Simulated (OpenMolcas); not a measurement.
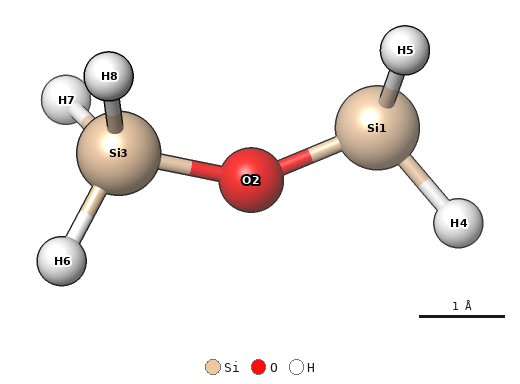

Fig. 1: The structure as given in the input (ball-and-stick view, seen at a tilt; atoms are numbered from 1 in the order of the input).

**Single-point calculation of Si2H5O (part 1 of 3)**

The run: single-point calculation of Si2H5O, multiplicity 2. Method and program: HF/ANO-R0, ROHF, sfX2C (OpenMolcas 26.06).

The geometry comes from this level: PBE0-D4/def2-TZVP.

## Input
```
&GATEWAY
  Coord
  coord.xyz
  Basis
  ANO-R0
  Group
  NoSym

&SEWARD

&SCF
  UHF
  Spin
  2
  PrOrbitals
  0

&RASSCF
  FileOrb
  $Project.UnaOrb
  Spin
  2
  Nactel
  1 0 0
  Inactive
  20
  Ras2
  1
  OutOrbitals
  Canonical
  OrbListing
  Nothing
```

## File coord.xyz
```
8

Si    -1.281200     0.933000    -0.865900
O     -0.352300    -0.279200    -0.276900
Si     0.765000    -0.723000     0.835900
H     -1.902800     0.458100    -2.133600
H     -0.440600     2.142000    -1.118700
H      1.291900    -2.054600     0.453100
H      0.138100    -0.799300     2.180400
H      1.874100     0.266000     0.869800
```

Hardware: 1 thread of Arm Neoverse V1, 24 GiB of memory available, shared host.

Command:
```bash
export MOLCAS_MEM=1860
pymolcas step1.inp > step1.log
```

## What the program printed
```
--- Start Module: gateway ---

                                              &GATEWAY

                       available to each process: 1.9 GB of memory, 1 thread

++    Symmetry information:
      ---------------------

                    Character Table for C1

                             E
                    a        1  x, y, xy, Rz, z, xz, Ry, yz, Rx, I
--

++    Basis set information:
      ----------------------

      Basis set label: SI.ANO-R...3S2P.

      Electronic valence basis set:
      ------------------
      Associated Effective Charge  14.000000 au
      Associated Actual Charge     14.000000 au
      Nuclear Model: Finite nucleus - Gaussian distribution
        Gaussian exponent, Xi/bohr**(-2):  4.34677E+08

      Shell  nPrim  nBasis  Cartesian Spherical Contaminant
         s      16       3        X
         p      11       2        X

      Basis set label: O.ANO-R...2S1P.

      Electronic valence basis set:
      ------------------
      Associated Effective Charge   8.000000 au
      Associated Actual Charge      8.000000 au
      Nuclear Model: Finite nucleus - Gaussian distribution
        Gaussian exponent, Xi/bohr**(-2):  5.86314E+08

      Shell  nPrim  nBasis  Cartesian Spherical Contaminant
         s      13       2        X
         p       8       1        X

      Basis set label: SI.ANO-R...3S2P.

      Electronic valence basis set:
      ------------------
      Associated Effective Charge  14.000000 au
      Associated Actual Charge     14.000000 au
      Nuclear Model: Finite nucleus - Gaussian distribution
        Gaussian exponent, Xi/bohr**(-2):  4.34677E+08

      Shell  nPrim  nBasis  Cartesian Spherical Contaminant
         s      16       3        X
         p      11       2        X

      Basis set label: H.ANO-R...1S.

      Electronic valence basis set:
      ------------------
      Associated Effective Charge   1.000000 au
      Associated Actual Charge      1.000000 au
      Nuclear Model: Finite nucleus - Gaussian distribution
        Gaussian exponent, Xi/bohr**(-2):  2.12482E+09

      Shell  nPrim  nBasis  Cartesian Spherical Contaminant
         s       7       1        X
--

++    Molecular structure info:
      -------------------------

                    ************************************************
                    **** Cartesian Coordinates / bohr, angstrom ****
                    ************************************************

     Center  Label                x              y              z                     x              y              z
        1      SI1             -2.421117       1.763114      -1.636314             -1.281200       0.933000      -0.865900
        2      O2              -0.665751      -0.527612      -0.523265             -0.352300      -0.279200      -0.276900
        3      SI3              1.445640      -1.366272       1.579622              0.765000      -0.723000       0.835900
        4      H4              -3.595771       0.865684      -4.031920             -1.902800       0.458100      -2.133600
        5      H5              -0.832613       4.047793      -2.114037             -0.440600       2.142000      -1.118700
        6      H6               2.441337      -3.882631       0.856235              1.291900      -2.054600       0.453100
        7      H7               0.260971      -1.510458       4.120359              0.138100      -0.799300       2.180400
        8      H8               3.541536       0.502667       1.643684              1.874100       0.266000       0.869800

                    ***************************************
                    *    InterNuclear Distances / bohr    *
                    ***************************************

               1 SI1           2 O2            3 SI3           4 H4            5 H5            6 H6
    1 SI1      0.000000
    2 O2       3.093156        0.000000
    3 SI3      5.923438        3.095716        0.000000
    4 H4       2.814982        4.778802        7.866820        0.000000
    5 H5       2.823353        4.846930        6.938707        4.630242        0.000000
    6 H6       7.856889        4.776314        2.801208        9.104242        9.079257        0.000000
    7 H7       7.144869        4.836119        2.807058        9.326315        8.423644        4.586470
    8 H8       6.921007        4.843387        2.808881        9.126084        6.769163        4.589265

               7 H7            8 H8
    7 H7       0.000000
    8 H8       4.576975        0.000000

                    *******************************************
                    *    InterNuclear Distances / angstrom    *
                    *******************************************

               1 SI1           2 O2            3 SI3           4 H4            5 H5            6 H6
    1 SI1      0.000000
    2 O2       1.636828        0.000000
    3 SI3      3.134548        1.638182        0.000000
    4 H4       1.489624        2.528833        4.162942        0.000000
    5 H5       1.494054        2.564885        3.671806        2.450218        0.000000
    6 H6       4.157687        2.527516        1.482335        4.817757        4.804536        0.000000
    7 H7       3.780902        2.559164        1.485431        4.935273        4.457600        2.427055
    8 H8       3.662439        2.563010        1.486396        4.829315        3.582087        2.428535

               7 H7            8 H8
    7 H7       0.000000
    8 H8       2.422031        0.000000

                    **************************************
                    *    Valence Bond Angles / degree    *
                    **************************************
                          Atom centers                 Phi
                      4 H4       1 SI1      5 H5       110.41
                      6 H6       3 SI3      7 H7       109.73
                      6 H6       3 SI3      8 H8       109.78
                      7 H7       3 SI3      8 H8       109.17
--

            Nuclear Potential Energy            149.81891868 au

--- Stop Module: gateway /rc=_RC_ALL_IS_WELL_ ---

--- Start Module: seward ---

                                              &SEWARD

                       available to each process: 1.9 GB of memory, 1 thread

               SEWARD will generate:
                  Multipole Moment integrals up to order  2
                  Kinetic Energy integrals
                  Nuclear Attraction integrals (finite nuclei - Gaussian type)
                  One-Electron Hamiltonian integrals
                  Velocity integrals
                  Relativistic X2C integrals
                  Orbital angular momentum around ( -0.4690   0.0349  -0.1231 )
                  Velocity quadrupole around ( -0.4690   0.0349  -0.1231 )
                  Atomic mean-field integrals
                  Two-Electron Repulsion integrals

                   Integrals are discarded if absolute value <: 1.00E-14
                   Integral cutoff threshold is set to       <: 1.00E-16

            Nuclear Potential Energy            149.81891868 au

      Basis set specifications :
      Symmetry species         a
      Basis functions           28

--- Stop Module: seward /rc=_RC_ALL_IS_WELL_ ---
--- Module seward spent 1 second ---

--- Start Module: scf ---

                                                &SCF

                       available to each process: 1.9 GB of memory, 1 thread

++    Input section:
      --------------

      Header of the integral files:

      Cartesian coordinates in angstrom:
      -----------------------------------------------------
      No.  Label        X            Y            Z
      -----------------------------------------------------
       1   SI1       -1.28120000   0.93300000  -0.86590000
       2   O2        -0.35230000  -0.27920000  -0.27690000
       3   SI3        0.76500000  -0.72300000   0.83590000
       4   H4        -1.90280000   0.45810000  -2.13360000
       5   H5        -0.44060000   2.14200000  -1.11870000
       6   H6         1.29190000  -2.05460000   0.45310000
       7   H7         0.13810000  -0.79930000   2.18040000
       8   H8         1.87410000   0.26600000   0.86980000
      -----------------------------------------------------
      Nuclear repulsion energy =  149.81891868
--

++    Orbital specifications:
      -----------------------

      Symmetry species               1
                                     a
      Frozen orbitals                0
      Occupied orbitals alpha       21
      Occupied orbitals beta        20
      Secondary orbitals alpha       7
      Secondary orbitals beta        8
      Deleted orbitals               0
      Total number of orbitals      28
      Number of basis functions     28
--

      Molecular charge                           0.000

++    Optimization specifications:
      ----------------------------

      SCF Algorithm: Conventional USCF
      D(i)-D(i-1) density differences are used
      Number of density matrices in core                 5
      Maximum number of NDDO SCF iterations            400
      Maximum number of HF SCF iterations              400
      Threshold for SCF energy change             1.00E-09
      Threshold for density matrix                1.00E-04
      Threshold for Fock matrix                   1.50E-04
      Threshold for linear dependence             1.00E-09
      Threshold at which DIIS is turned on        1.50E-01
      Maximum depth in the DIIS procedure                5
      Maximum depth in the BFGS Hessian update          30
      Threshold at which QNR/C2DIIS is turned on  7.50E-02
      Threshold for Norm(delta) (QNR/C2DIIS)      1.00E-03
      All orbitals punched on: UHFORB
--

      Input vectors read from INPORB
      Orbital file label: *Guess orbitals

++ Convergence information
                               UHF SCF        iterations: Energy and convergence statistics

Iter     Tot. SCF        One-elec.       Two-elec.     Energy      Max Dij or  Max Fij      DNorm      TNorm      AccCon     Time
         Energy          Energy          Energy        Change      Delta Norm                                                in Sec.
   1  -655.783916442 -1206.900022680   401.297187557   0.00E+00    6.31E-01*   2.73E-01*    8.79E+00   1.03E+02   None         0.
   2  -655.866161512 -1197.246278653   391.561198460  -8.22E-02*   1.54E-01*   1.54E-01*    5.11E+00   1.02E+02   EDIIS        0.
   3  -656.179861162 -1204.233088168   398.234308325  -3.14E-01*   1.20E-01*   5.64E-02*    1.11E+00   1.03E+02   EDIIS        0.
   4  -656.188250405 -1202.120411676   396.113242589  -8.39E-03*   2.19E-02*   1.99E-02*    8.96E-01   1.03E+02   c2DIIS       0.
   5  -656.197515445 -1203.102716514   397.086282387  -9.27E-03*   2.92E-02*   4.71E-03*    1.60E-01   1.03E+02   QNRc2DIIS    0.
   6  -656.197761495 -1203.062469859   397.045789683  -2.46E-04*   3.08E-02*   1.70E-03*    6.32E-02   1.03E+02   QNRc2DIIS    0.
   7  -656.197831278 -1203.107712867   397.090962907  -6.98E-05*   5.10E-03*   1.45E-03*    6.74E-02   1.03E+02   QNRc2DIIS    0.
   8  -656.197841157 -1203.083548609   397.066788770  -9.88E-06*   5.06E-03*   3.07E-04*    1.24E-02   1.03E+02   QNRc2DIIS    0.
   9  -656.197843629 -1203.083313748   397.066551438  -2.47E-06*   1.65E-03*   7.12E-05     9.90E-03   1.03E+02   QNRc2DIIS    0.
  10  -656.197843813 -1203.084058086   397.067295592  -1.84E-07*   2.55E-04    2.55E-05     3.44E-03   1.03E+02   QNRc2DIIS    0.
  11  -656.197843824 -1203.084067427   397.067304922  -1.07E-08*   2.63E-04    1.64E-05     5.47E-04   1.03E+02   QNRc2DIIS    0.
  12  -656.197843829 -1203.084071919   397.067309409  -5.15E-09*   5.68E-05    3.17E-06     5.13E-04   1.03E+02   QNRc2DIIS    0.
  13  -656.197843829 -1203.084088094   397.067325584  -3.79E-10    3.15E-05    1.60E-06     1.23E-04   1.03E+02   QNRc2DIIS    0.

       Convergence after  13 Iterations
--

 *****************************************************************************************************************************
 *                                             SCF/KS-DFT Program, Final results                                             *
 *                                                       Final Results                                                       *
 *****************************************************************************************************************************

::    Total SCF energy                               -656.1978438291
      One-electron energy                           -1203.0840880944
      Two-electron energy                             397.0673255839
      Nuclear repulsion energy                        149.8189186814
      Kinetic energy (interpolated)                   664.7593740587
      Virial theorem                                    0.9871208582
      Total spin, S(S+1)                                0.7539116467
      Total spin, S                                     0.5019539145
      Max non-diagonal density matrix element           0.0000137422
      Max non-diagonal Fock matrix element              0.0000019987

      No orbitals printed

++    Static properties:
      ------------------

      LoProp Charges per center

                   SI1      O2       SI3      H4       H5       H6       H7       H8
      Nuclear     14.0000   8.0000  14.0000   1.0000   1.0000   1.0000   1.0000   1.0000
      Electronic -13.6746  -8.3448 -13.6660  -1.0673  -1.0938  -1.0332  -1.0588  -1.0615

      Total        0.3254  -0.3448   0.3340  -0.0673  -0.0938  -0.0332  -0.0588  -0.0615
--

      No orbitals printed

++    Molecular charges:
      ------------------

      Mulliken charges per centre
      ---------------------------

                            SI1                     O2                      SI3                     H4                      H5                      H6
                     alpha        beta       alpha        beta       alpha        beta       alpha        beta       alpha        beta       alpha        beta
      Total        7.2075      6.3570      4.3122      4.1634      6.7800      6.8068      0.5447      0.5362      0.5612      0.5540      0.5196      0.5178
      Total             13.5645                  8.4756                 13.5868                  1.0809                  1.1151                  1.0374

      Charge            0.4355                 -0.4756                  0.4132                 -0.0809                 -0.1151                 -0.0374

                            H7                      H8
                     alpha        beta       alpha        beta
      Total        0.5380      0.5282      0.5369      0.5366
      Total              1.0661                  1.0735

      Charge           -0.0661                 -0.0735

      Total electronic charge=   41.000000

      Total            charge=   -0.000000
--

++    Static properties:
      ------------------

      LoProp Charges per center

                   SI1      O2       SI3      H4       H5       H6       H7       H8
      Nuclear     14.0000   8.0000  14.0000   1.0000   1.0000   1.0000   1.0000   1.0000
      Electronic -13.6746  -8.3448 -13.6660  -1.0673  -1.0938  -1.0332  -1.0588  -1.0615

      Total        0.3254  -0.3448   0.3340  -0.0673  -0.0938  -0.0332  -0.0588  -0.0615
--

++    Natural Bond Order analysis
      ---------------------------
      Based on LoProp computed density
      -------------------------------------------------------------------------------------
      Atom A       Atom B       Bond Order
      -------------------------------------------------------------------------------------
      NBO located      0.994 non-bonded electrons on atom SI1
      NBO located      1.000 non-bonded electrons on atom SI1
      NBO located      0.998 non-bonded electrons on atom SI1
      NBO located      0.999 non-bonded electrons on atom SI1
      NBO located      0.999 non-bonded electrons on atom SI1
      NBO located      0.999 non-bonded electrons on atom O2
      NBO located      0.904 non-bonded electrons on atom SI3
      NBO located      1.000 non-bonded electrons on atom SI3
      NBO located      0.997 non-bonded electrons on atom SI3
      NBO located      0.999 non-bonded electrons on atom SI3
      NBO located      0.999 non-bonded electrons on atom SI3
      NBO located      0.999 non-bonded electrons on atom SI3
      The remaining   10.130 electrons are to be considered as diffuse
--

++    Molecular orbitals:
      -------------------

      Title: Natural orbitals

      Molecular orbitals for symmetry species 1: a

          Orbital            1         2         3         4         5         6         7         8         9        10
          Energy          -69.1792  -69.1250  -20.3923   -6.3862   -6.3312   -4.4641   -4.4638   -4.4617   -4.4051   -4.4034
          Occ. No.          2.0000    2.0000    2.0000    2.0000    2.0000    2.0000    2.0000    2.0000    2.0000    2.0000
```

The OpenMolcas run behind this (8 atoms in its input) took 3.9 s on one thread of Arm Neoverse V1. The machine was shared, so the time is rough.
